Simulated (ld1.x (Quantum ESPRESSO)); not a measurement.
# A PAW potential for gadolinium, from input to tests

Do these settings give a usable potential? It is generated, then checked for transferability, scattering, ghosts and hardness.

The numbers are computed with ld1.x (Quantum ESPRESSO) 7.5 (PBEsol, scalar-relativistic, spin-unpolarised reference atom).

### 1 The design

The settings as typed:

```
element                 : gadolinium (Gd, Z = 64)
type                    : PAW
frozen core             : [Kr] 4d10
valence charge          : 18
reference configuration : 4f7 5s2 5p6 5d1 6s1.5 6p0 (charge +0.5)
partial waves           : 5s (bound): rcut 1.80, rcutus 2.25 bohr; 6s (bound): rcut 1.80, rcutus 2.25 bohr; 5p (bound): rcut 2.05, rcutus 2.35 bohr; 6p (bound, empty): rcut 2.05, rcutus 2.35 bohr; 5d (bound): rcut 1.80, rcutus 2.20 bohr; 5d channel at 2.15 Ry: rcut 1.80, rcutus 2.20 bohr; 4f (bound): rcut 1.60, rcutus 1.70 bohr; 4f channel at -0.15 Ry: rcut 1.60, rcutus 1.70 bohr
local potential         : all-electron potential smoothed inside 1.65 bohr (lloc = -1)
core correction         : Bessel-smoothed model core inside 1.05 bohr
augmentation charge     : BESSEL, radius 1.40 bohr
```

### 2 The generation run

File Gd.in:

```
 &input
   title='Gd', zed=64., rel=1, dft='PBESOL', iswitch=3,
   config='[Xe] 4f7 5d1 6s1.5 6p0',
   nld=4, rlderiv=2.55, eminld=-6.0, emaxld=5.0, deld=0.02
 /
 &inputp
   pseudotype=3, lpaw=.true., tm=.true., lloc=-1, rcloc=1.65,
   nlcc=.true., new_core_ps=.true., rcore=1.05,
   which_augfun='BESSEL', rmatch_augfun=1.40,
   file_pseudopw='Gd.UPF', file_wfcaegen='ae.wfc', file_wfcncgen='nc.wfc', file_beta='beta', file_chi='chi', file_wfcusgen='us.wfc'
 /
8
5S  1  0   2.00   0.00  1.80  2.25  0.0
6S  2  0   1.50   0.00  1.80  2.25  0.0
5P  2  1   6.00   0.00  2.05  2.35  0.0
6P  3  1   0.00   0.00  2.05  2.35  0.0
5D  3  2   1.00   0.00  1.80  2.20  0.0
5D  3  2   0.00   2.15  1.80  2.20  0.0
4F  4  3   7.00   0.00  1.60  1.70  0.0
4F  4  3   0.00  -0.15  1.60  1.70  0.0
 &test
   configts(1)='4f7 5s2 5p6 5d1 6s1.5 6p0'
 /
```

On the command line:

```bash
$ ld1.x < Gd.in > Gd.out
```

The output, Gd.out (without the banner and most projector matrices):

```text
     Program LD1 v.7.5
     --------------------------- All-electron run ----------------------------

     Gd
     scalar relativistic calculation

     atomic number is 64.00
     dft =PBESOL   lsd =0 sic =0 latt =0  beta=0.20 tr2=1.0E-14
     Exchange-correlation= PBESOL
                           (   1   4  10   8   0   0   0)
     mesh =1263 r(mesh) = 101.10069 a.u. xmin = -7.00 dx = 0.01250
     1 Ry =  13.60569312 eV, c = 137.03599908

     n l     nl                  e(Ry)          e(Ha)          e(eV)
     1 0     1S 1( 2.00)     -3681.3319     -1840.6659    -50087.0717
     2 0     2S 1( 2.00)      -608.0465      -304.0233     -8272.8942
     2 1     2P 1( 6.00)      -541.1675      -270.5838     -7362.9594
     3 0     3S 1( 2.00)      -134.9562       -67.4781     -1836.1730
     3 1     3P 1( 6.00)      -114.2416       -57.1208     -1554.3358
     4 0     4S 1( 2.00)       -27.3431       -13.6716      -372.0222
     4 1     4P 1( 6.00)       -20.5142       -10.2571      -279.1101
     3 2     3D 1(10.00)       -86.8896       -43.4448     -1182.1930
     5 0     5S 1( 2.00)        -3.8804        -1.9402       -52.7952
     5 1     5P 1( 6.00)        -2.2273        -1.1136       -30.3037
     4 2     4D 1(10.00)       -11.0706        -5.5353      -150.6228
     4 3     4F 1( 7.00)        -0.8642        -0.4321       -11.7586
     5 2     5D 1( 1.00)        -0.3949        -0.1975        -5.3732
     6 0     6S 1( 1.50)        -0.4889        -0.2445        -6.6521
     6 1     6P 1( 0.00)        -0.2523        -0.1262        -3.4330

     final scf error:  4.4E-15 reached in  32 iterations

     Etot =  -22534.357414 Ry,  -11267.178707 Ha, -306595.551698 eV

     Ekin =   24197.659020 Ry,   12098.829510 Ha,  329225.922920 eV
     Encl =  -54965.073119 Ry,  -27482.536560 Ha, -747837.917343 eV
     Eh   =    8722.221716 Ry,    4361.110858 Ha,  118671.872020 eV
     Exc  =    -489.165031 Ry,    -244.582515 Ha,   -6655.429295 eV

     normalization and overlap integrals

     s(1S/1S) =  1.000000  <r> =   0.0219  <r2> =    0.0007  r(max) =   0.0140
     s(2S/2S) =  1.000000  <r> =   0.0933  <r2> =    0.0103  r(max) =   0.0794
     s(2P/2P) =  1.000000  <r> =   0.0824  <r2> =    0.0083  r(max) =   0.0642
     s(3S/3S) =  1.000000  <r> =   0.2445  <r2> =    0.0683  r(max) =   0.2239
     s(3P/3P) =  1.000000  <r> =   0.2431  <r2> =    0.0685  r(max) =   0.2212
     s(4S/4S) =  1.000000  <r> =   0.5529  <r2> =    0.3451  r(max) =   0.5174
     s(4P/4P) =  1.000000  <r> =   0.5853  <r2> =    0.3896  r(max) =   0.5372
     s(3D/3D) =  1.000000  <r> =   0.2212  <r2> =    0.0575  r(max) =   0.1811
     s(5S/5S) =  1.000000  <r> =   1.3320  <r2> =    1.9960  r(max) =   1.1956
     s(5P/5P) =  1.000000  <r> =   1.5600  <r2> =    2.7656  r(max) =   1.3547
     s(4D/4D) =  1.000000  <r> =   0.6361  <r2> =    0.4694  r(max) =   0.5577
     s(4F/4F) =  1.000000  <r> =   0.8654  <r2> =    0.9866  r(max) =   0.5647
     s(5D/5D) =  1.000000  <r> =   2.6796  <r2> =    8.6943  r(max) =   1.9467
     s(6S/6S) =  1.000000  <r> =   3.7953  <r2> =   16.2480  r(max) =   3.2908
     s(6P/6P) =  1.000000  <r> =   5.0030  <r2> =   28.4063  r(max) =   4.2786

     ------------------------ End of All-electron run ------------------------

     --------------------- Generating PAW atomic setup --------------------

      Generating local potential from pseudized AE potential:
      Matching radius rcloc =   1.6500

      Local pseudo, rcloc= 1.634 Estimated cut-off energy=     9.25 Ry

      Computing core charge for nlcc:

       r > 1.06 : true rho core
      Core charge pseudized with two Bessel functions
      Integrated core pseudo-charge :  16.41
      Wfc-us  5S rcutus= 2.262  Estimated cut-off energy=    10.96 Ry
      Wfc-us  6S rcutus= 2.262  Estimated cut-off energy=    22.24 Ry
      Wfc-us  5P rcutus= 2.378  Estimated cut-off energy=    15.02 Ry
      Wfc-us  6P rcutus= 2.378  Estimated cut-off energy=    27.54 Ry
      Wfc-us  5D rcutus= 2.206  Estimated cut-off energy=    23.07 Ry
      Wfc-us  5D rcutus= 2.206  Estimated cut-off energy=    36.17 Ry
      Wfc-us  4F rcutus= 1.718  Estimated cut-off energy=    54.57 Ry
      Wfc-us  4F rcutus= 1.718  Estimated cut-off energy=    87.50 Ry

     Required augmentation: BESSEL   radius:    1.400000
     Suggested rho cutoff for augmentation:  78.15 Ry

     Estimated PAW energy = -675.083276 Ryd

     The PAW screened D coefficients
     8.46581     5.54795     0.00000     0.00000     0.00000     0.00000
     0.00000     0.00000
     5.54795     3.21191     0.00000     0.00000     0.00000     0.00000
     0.00000     0.00000
     0.00000     0.00000     1.37256     1.21161     0.00000     0.00000
     0.00000     0.00000
     0.00000     0.00000     1.21161     0.61728     0.00000     0.00000
     0.00000     0.00000
     0.00000     0.00000     0.00000     0.00000     0.31317     0.40788
     0.00000     0.00000
     0.00000     0.00000     0.00000     0.00000     0.40788     0.50308
     0.00000     0.00000
     0.00000     0.00000     0.00000     0.00000     0.00000     0.00000
    -1.70974    -1.09715
     0.00000     0.00000     0.00000     0.00000     0.00000     0.00000
    -1.09715    -1.38853

     The PAW descreened D coefficients (US)
     1.55448    -0.43075     0.00000     0.00000     0.00000     0.00000
     0.00000     0.00000
    -0.43075    -0.69250     0.00000     0.00000     0.00000     0.00000
     0.00000     0.00000
     0.00000     0.00000     1.92219    -1.02187     0.00000     0.00000
     0.00000     0.00000
     0.00000     0.00000    -1.02187    -1.04686     0.00000     0.00000
     0.00000     0.00000
     0.00000     0.00000     0.00000     0.00000    -0.08728    -0.16866
     0.00000     0.00000
     0.00000     0.00000     0.00000     0.00000    -0.16866    -0.36457
     0.00000     0.00000
     0.00000     0.00000     0.00000     0.00000     0.00000     0.00000
     8.37950     3.39255
     0.00000     0.00000     0.00000     0.00000     0.00000     0.00000
     3.39255     0.18595

     ------------------- End of pseudopotential generation -------------------

     [... the all-electron block is printed once more ...]


     Computing logarithmic derivative in   2.54692
     Computing logarithmic derivative in   2.54692
     Computing the partial wave expansion
     R is outside the sphere for l=    0 j= 0.00
     R is outside the sphere for l=    0 j= 0.00
     R is outside the sphere for l=    1 j= 0.00
     R is outside the sphere for l=    1 j= 0.00
     R is outside the sphere for l=    2 j= 0.00
     R is outside the sphere for l=    2 j= 0.00
     R is outside the sphere for l=    3 j= 0.00
     R is outside the sphere for l=    3 j= 0.00

     ---------------------- Testing the pseudopotential ----------------------

     Gd
     scalar relativistic calculation

     atomic number is 64.00   valence charge is 18.00
     dft = SLA  PW   PSX  PSC   lsd =0 sic =0 latt =0  beta=0.20 tr2=1.0E-14
     mesh =1263 r(mesh) = 101.10069 xmin = -7.00 dx = 0.01250

     n l     nl             e AE (Ry)        e PS (Ry)    De AE-PS (Ry)
     4 3     4F   1( 7.00)       -0.86424       -0.86420       -0.00004
     1 0     5S   1( 2.00)       -3.88038       -3.88035       -0.00003
     2 1     5P   1( 6.00)       -2.22728       -2.22725       -0.00003
     3 2     5D   1( 1.00)       -0.39492       -0.39491       -0.00002
     2 0     6S   1( 1.50)       -0.48892       -0.48892       -0.00000
     3 1     6P   1( 0.00)       -0.25232       -0.25231       -0.00001

     eps = 7.1E-16  iter =  8

     Etot =  -22534.357414 Ry,  -11267.178707 Ha, -306595.551698 eV
     Etotps =  -675.083220 Ry,    -337.541610 Ha,   -9184.975129 eV

     Ekin =     423.142507 Ry,     211.571254 Ha,    5757.147102 eV
     Encl =    -808.676370 Ry,    -404.338185 Ha,  -11002.602531 eV
     Ehrt =     199.615705 Ry,      99.807852 Ha,    2715.910021 eV
     Ecxc =    -489.165062 Ry,    -244.582531 Ha,   -6655.429721 eV
     (Ecc =     -46.016782 Ry,     -23.008391 Ha,    -626.090210 eV)

     ---------------------- End of pseudopotential test ----------------------
```

It took 2.2 s on 1 thread of Neoverse-V2, shared host. This counts the later configuration tests of the new file too.

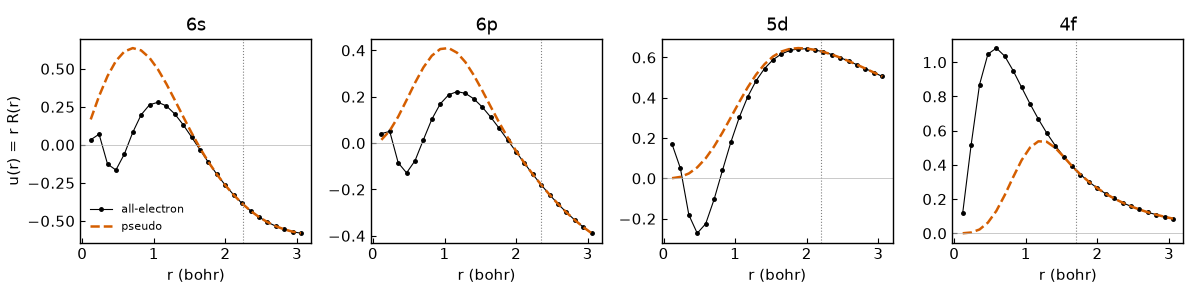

Bound waves of the atom and their pseudo partners (6s, 6p, 5d, 4f), with the matching radii dotted. The curves join 26 sampled radii, too few to resolve the innermost nodes.

### 3 Configuration tests

File Gd.test.in:

```
 &input
   title='Gd', zed=64., rel=1, dft='PBESOL', iswitch=2,
   config='[Xe] 4f7 5d1 6s1.5 6p0'
 /
 &test
   file_pseudo='Gd.UPF', nconf=8,
   configts(1)='4f7 5s2 5p6 5d1 6s1.5 6p0',
   configts(2)='4f7 5s2 5p6 5d1 6s2 6p0',
   configts(3)='4f7 5s2 5p6 5d1 6s1 6p0',
   configts(4)='4f7 5s2 5p6 5d1 6s0 6p0',
   configts(5)='4f7 5s2 5p6 5d0 6s2 6p1',
   configts(6)='4f7 5s2 5p6 5d2 6s1 6p0',
   configts(7)='4f8 5s2 5p6 5d0 6s1 6p0',
   configts(8)='4f7 5s2 5p6 5d1 6s0 6p2'
 /
```

On the command line:

```bash
$ ld1.x < Gd.test.in > Gd.test.out
```

Gd.test.out, the pseudopotential blocks:

```text
     ---------------------- Testing the pseudopotential ----------------------

     Gd
     scalar relativistic calculation

     atomic number is 64.00   valence charge is 18.00
     dft =SLA  PW   PSX  PSC   lsd =0 sic =0 latt =0  beta=0.20 tr2=1.0E-14
     mesh =1263 r(mesh) = 101.10069 xmin = -7.00 dx = 0.01250

     n l     nl             e AE (Ry)        e PS (Ry)    De AE-PS (Ry)
     4 3     4F   1( 7.00)       -0.86424       -0.86420       -0.00004
     1 0     5S   1( 2.00)       -3.88038       -3.88035       -0.00003
     2 1     5P   1( 6.00)       -2.22728       -2.22725       -0.00003
     3 2     5D   1( 1.00)       -0.39492       -0.39491       -0.00002
     2 0     6S   1( 1.50)       -0.48892       -0.48892       -0.00000
     3 1     6P   1( 0.00)       -0.25232       -0.25231       -0.00001

     eps = 6.6E-15  iter = 10

     Etot =  -22534.357414 Ry,  -11267.178707 Ha, -306595.551699 eV
     Etotps =  -675.083222 Ry,    -337.541611 Ha,   -9184.975155 eV

     Ekin =     423.142504 Ry,     211.571252 Ha,    5757.147056 eV
     Encl =    -808.676369 Ry,    -404.338185 Ha,  -11002.602517 eV
     Ehrt =     199.615705 Ry,      99.807853 Ha,    2715.910027 eV
     Ecxc =    -489.165062 Ry,    -244.582531 Ha,   -6655.429721 eV
     (Ecc =     -46.016782 Ry,     -23.008391 Ha,    -626.090210 eV)

     ---------------------- End of pseudopotential test ----------------------

     ---------------------- Testing the pseudopotential ----------------------

     Gd
     [...]
     n l     nl             e AE (Ry)        e PS (Ry)    De AE-PS (Ry)
     4 3     4F   1( 7.00)       -0.64181       -0.64212        0.00030
     1 0     5S   1( 2.00)       -3.65769       -3.65772        0.00002
     2 1     5P   1( 6.00)       -2.00468       -2.00466       -0.00002
     3 2     5D   1( 1.00)       -0.18776       -0.18772       -0.00003
     2 0     6S   1( 2.00)       -0.30490       -0.30490       -0.00000
     3 1     6P   1( 0.00)       -0.09660       -0.09659       -0.00002

     eps = 9.3E-15  iter = 11

     Etot =  -22534.555288 Ry,  -11267.277644 Ha, -306598.243910 eV
     Etotps =  -675.281159 Ry,    -337.640579 Ha,   -9187.668216 eV
     dEtot_ae =      -0.197874 Ry
     dEtot_ps =      -0.197936 Ry,   Delta E=       0.000062 Ry

     [...]
     ---------------------- End of pseudopotential test ----------------------

     ---------------------- Testing the pseudopotential ----------------------

     Gd
     [...]
     n l     nl             e AE (Ry)        e PS (Ry)    De AE-PS (Ry)
     4 3     4F   1( 7.00)       -1.10870       -1.10812       -0.00058
     1 0     5S   1( 2.00)       -4.12513       -4.12503       -0.00010
     2 1     5P   1( 6.00)       -2.47143       -2.47138       -0.00005
     3 2     5D   1( 1.00)       -0.61987       -0.61987        0.00000
     2 0     6S   1( 1.00)       -0.68328       -0.68327       -0.00001
     3 1     6P   1( 0.00)       -0.41955       -0.41958        0.00003

     eps = 3.3E-15  iter =  9

     Etot =  -22534.064788 Ry,  -11267.032394 Ha, -306591.570324 eV
     Etotps =  -674.790511 Ry,    -337.395255 Ha,   -9180.992612 eV
     dEtot_ae =       0.292626 Ry
     dEtot_ps =       0.292712 Ry,   Delta E=      -0.000086 Ry

     [...]
     ---------------------- End of pseudopotential test ----------------------

     ---------------------- Testing the pseudopotential ----------------------

     Gd
     [...]
     n l     nl             e AE (Ry)        e PS (Ry)    De AE-PS (Ry)
     4 3     4F   1( 7.00)       -1.65336       -1.65122       -0.00214
     1 0     5S   1( 2.00)       -4.67046       -4.67014       -0.00032
     2 1     5P   1( 6.00)       -3.01324       -3.01313       -0.00012
     3 2     5D   1( 1.00)       -1.11266       -1.11266        0.00000
     2 0     6S   1( 0.00)       -1.09309       -1.09306       -0.00003
     3 1     6P   1( 0.00)       -0.77495       -0.77509        0.00014

     eps = 7.5E-15  iter =  9

     Etot =  -22533.179447 Ry,  -11266.589724 Ha, -306579.524642 eV
     Etotps =  -673.904948 Ry,    -336.952474 Ha,   -9168.943922 eV
     dEtot_ae =       1.177967 Ry
     dEtot_ps =       1.178274 Ry,   Delta E=      -0.000307 Ry

     [...]
     ---------------------- End of pseudopotential test ----------------------

     ---------------------- Testing the pseudopotential ----------------------

     Gd
     [...]
     n l     nl             e AE (Ry)        e PS (Ry)    De AE-PS (Ry)
     4 3     4F   1( 7.00)       -0.87903       -0.87568       -0.00335
     1 0     5S   1( 2.00)       -3.89625       -3.89581       -0.00044
     2 1     5P   1( 6.00)       -2.23080       -2.23058       -0.00021
     3 2     5D   1( 0.00)       -0.34463       -0.34463       -0.00000
     2 0     6S   1( 2.00)       -0.40162       -0.40155       -0.00007
     3 1     6P   1( 1.00)       -0.16073       -0.16079        0.00005

     eps = 1.5E-15  iter = 13

     Etot =  -22534.419451 Ry,  -11267.209725 Ha, -306596.395750 eV
     Etotps =  -675.145425 Ry,    -337.572713 Ha,   -9185.821467 eV
     dEtot_ae =      -0.062037 Ry
     dEtot_ps =      -0.062203 Ry,   Delta E=       0.000166 Ry

     [...]
     ---------------------- End of pseudopotential test ----------------------

     ---------------------- Testing the pseudopotential ----------------------

     Gd
     [...]
     n l     nl             e AE (Ry)        e PS (Ry)    De AE-PS (Ry)
     4 3     4F   1( 7.00)       -0.53750       -0.53737       -0.00013
     1 0     5S   1( 2.00)       -3.55129       -3.55106       -0.00023
     2 1     5P   1( 6.00)       -1.90587       -1.90571       -0.00016
     3 2     5D   1( 2.00)       -0.12937       -0.12935       -0.00002
     2 0     6S   1( 1.00)       -0.27152       -0.27150       -0.00002
     3 1     6P   1( 0.00)       -0.08159       -0.08165        0.00005

     eps = 7.1E-15  iter = 15

     Etot =  -22534.424849 Ry,  -11267.212425 Ha, -306596.469199 eV
     Etotps =  -675.150544 Ry,    -337.575272 Ha,   -9185.891111 eV
     dEtot_ae =      -0.067435 Ry
     dEtot_ps =      -0.067322 Ry,   Delta E=      -0.000113 Ry

     [...]
     ---------------------- End of pseudopotential test ----------------------
```

2 tests gave no usable energy difference (4f8 5s2 5p6 5d0 6s1 6p0; 4f7 5s2 5p6 5d1 6s0 6p2); the test run stopped with "negative rho".

Excitation and ionisation energies from 4f7 5s2 5p6 5d1 6s1.5 6p0, with the error of the potential.

```tsv
valence configuration	charge	ΔE all-electron (eV)	error AE − PS (meV)
4f7 5s2 5p6 5d1 6s2 6p0	0	-2.692	+0.8
4f7 5s2 5p6 5d1 6s1 6p0	+1	3.981	-1.2
4f7 5s2 5p6 5d1 6s0 6p0	+2	16.027	-4.2
4f7 5s2 5p6 5d0 6s2 6p1	0	-0.844	+2.3
4f7 5s2 5p6 5d2 6s1 6p0	0	-0.917	-1.5
```

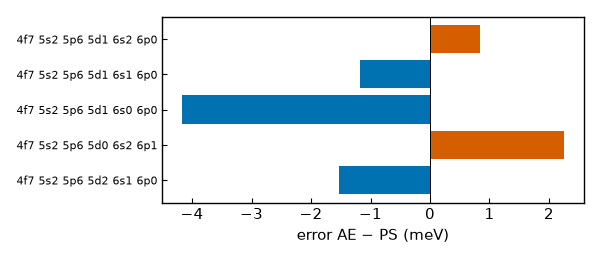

Error of the potential in each test configuration.

### 4 Logarithmic derivatives

Taken from the files of the generation run. The phase is arctan(r·u′/u) with u = r·R, unwrapped, with energies in Ry. A pole is an energy at which the radial function vanishes at the test radius. The pseudo phase is shifted by a multiple of π to meet the all-electron one at the reference energy. Levels narrower than the energy grid can be missing from the poles. Left out: p, d, where the overlap operator is not positive , so their phases aren't trusted. The last column is the largest difference on the grid between −1 and +1 Ry.

| channel | radius (bohr) | reference (Ry) | poles AE | poles PS | window around the reference with phases within 0.05 rad (Ry) | largest difference near zero (rad) |
| --- | --- | --- | --- | --- | --- | --- |
| s | 2.55 | -0.49 | -3.72, 4.19 | -3.72, 3.45, 4.41 | below 3.5 | 0.000 |
| f | 2.55 | -0.86 | -0.81, 4.31 | -0.81, 4.35 | the whole range | 0.000 |

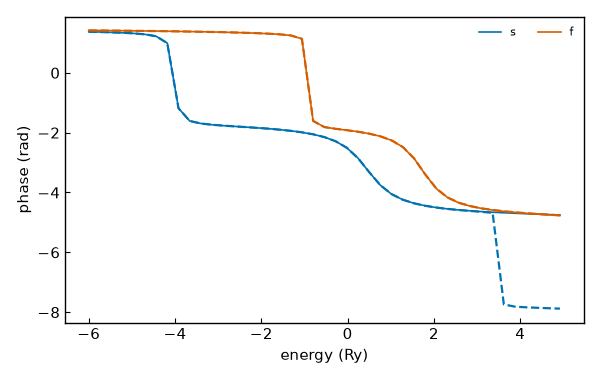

Phases by channel: all-electron solid, pseudo dashed.

### 5 Cutoff and ghost test in a Bessel basis

A separate test, outside the generator: the pseudo-atom's Hamiltonian at the reference potential is diagonalised in spherical Bessel functions j_l(qr) that vanish at 20 bohr, with q² up to the cutoff.

No cutoffs are read. The overlap operator is not positive in p, d (lowest eigenvalue -1.886), so the test is not defined there. The ghost test is not conclusive.

### 6 Results

| quantity | value |
| --- | --- |
| cutoffs | not determined |
| bound ghosts | not determined |
| largest test error (AE − PS) | -4.2 meV, for 4f7 5s2 5p6 5d1 6s0 6p0 (2 tests unsolved) |
| largest phase difference near zero energy, channels read | 0.000 rad |
| lowest eigenvalue of the overlap (Bessel basis) | -1.886 (d) |

In words: The overlap operator is not positive definite in p, d, so a plane-wave run would break down once the basis is large enough. By total energies transferability is very good where solved: the largest error is 4.2 meV on 16.0 eV, for 4f7 5s2 5p6 5d1 6s0 6p0. The test run broke off, so later configurations gave nothing; the verdict rests on few tests. No cutoffs are read. Ghosts could not be judged. Near zero energy the phases of the channels with partial waves that could be evaluated agree within 0.001 rad. All of this concerns the isolated atom, not yet a solid.
